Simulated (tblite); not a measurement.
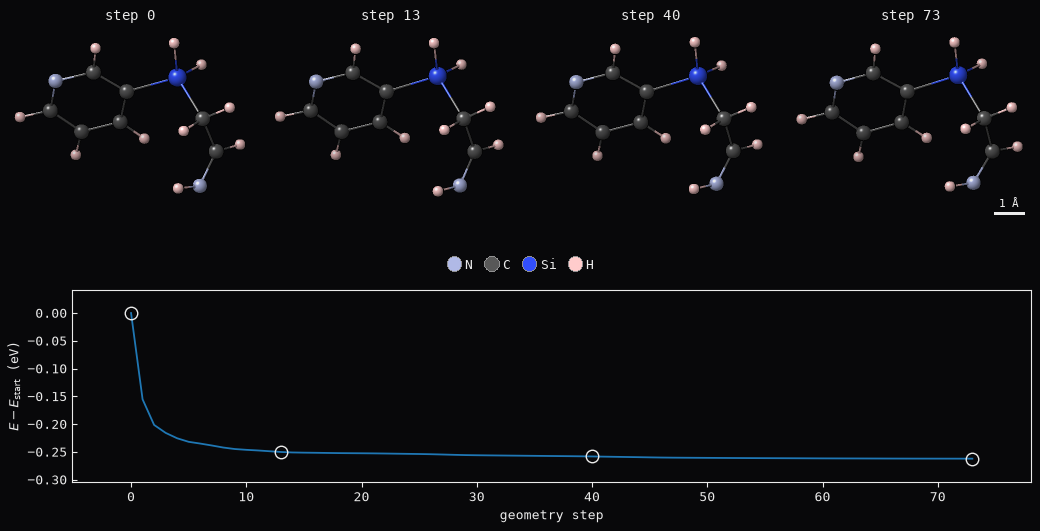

Frames of a relaxation of C7H10N2Si, marked on the history of the run. A ball-and-stick model, seen at a tilt.

All numbers below come from tblite, GFN2-xTB geometry optimisation, gas phase. 

Question: Describe the path.

Answer: The largest move after the best rigid fit is that of an H atom, 0.36 Å. Largest moves by element: H 0.36 Å, N 0.28 Å, C 0.13 Å, Si 0.08 Å. Some distances before and after: C–Si 1.853 → 1.920 Å, C–N 1.360 → 1.319 Å, H–Si 1.501 → 1.465 Å, C–N 1.290 → 1.256 Å. Bond angles that change, for instance: N–C–C 122.2° → 128.6°, N–C–H 120.2° → 115.8°, C–C–H 106.1° → 109.7°. The energy falls by 0.262 eV in 73 geometry steps. From step 0 to 13: an H atom moves most (0.12 Å), energy −0.250 eV. From step 13 to 40: an H atom moves most (0.18 Å), energy −0.008 eV. From step 40 to 73: an H atom moves most (0.17 Å), energy −0.004 eV.

```json
{"step": "0", "E − E(0), eV": "0.0000"}
{"step": "1", "E − E(0), eV": "-0.1553"}
{"step": "2", "E − E(0), eV": "-0.2015"}
{"step": "3", "E − E(0), eV": "-0.2158"}
{"step": "4", "E − E(0), eV": "-0.2255"}
{"step": "5", "E − E(0), eV": "-0.2319"}
{"step": "6", "E − E(0), eV": "-0.2350"}
{"step": "7", "E − E(0), eV": "-0.2385"}
{"step": "8", "E − E(0), eV": "-0.2422"}
{"step": "9", "E − E(0), eV": "-0.2449"}
{"step": "10", "E − E(0), eV": "-0.2463"}
{"step": "13", "E − E(0), eV": "-0.2502"}
{"step": "17", "E − E(0), eV": "-0.2519"}
{"step": "20", "E − E(0), eV": "-0.2525"}
{"step": "23", "E − E(0), eV": "-0.2533"}
{"step": "27", "E − E(0), eV": "-0.2547"}
{"step": "30", "E − E(0), eV": "-0.2561"}
{"step": "33", "E − E(0), eV": "-0.2567"}
{"step": "37", "E − E(0), eV": "-0.2575"}
{"step": "40", "E − E(0), eV": "-0.2582"}
{"step": "43", "E − E(0), eV": "-0.2592"}
{"step": "46", "E − E(0), eV": "-0.2602"}
{"step": "50", "E − E(0), eV": "-0.2608"}
{"step": "53", "E − E(0), eV": "-0.2611"}
{"step": "56", "E − E(0), eV": "-0.2614"}
{"step": "60", "E − E(0), eV": "-0.2617"}
{"step": "63", "E − E(0), eV": "-0.2618"}
{"step": "66", "E − E(0), eV": "-0.2620"}
{"step": "70", "E − E(0), eV": "-0.2622"}
{"step": "73", "E − E(0), eV": "-0.2622"}
```

Timing: the GFN2-xTB geometry optimisation behind this (20 atoms in its input) needed 4.3 s (wall time) on one thread of Intel Xeon at 2.5 GHz, with a peak memory of 0.18 GiB. The host was shared with other jobs, which can slow a run.
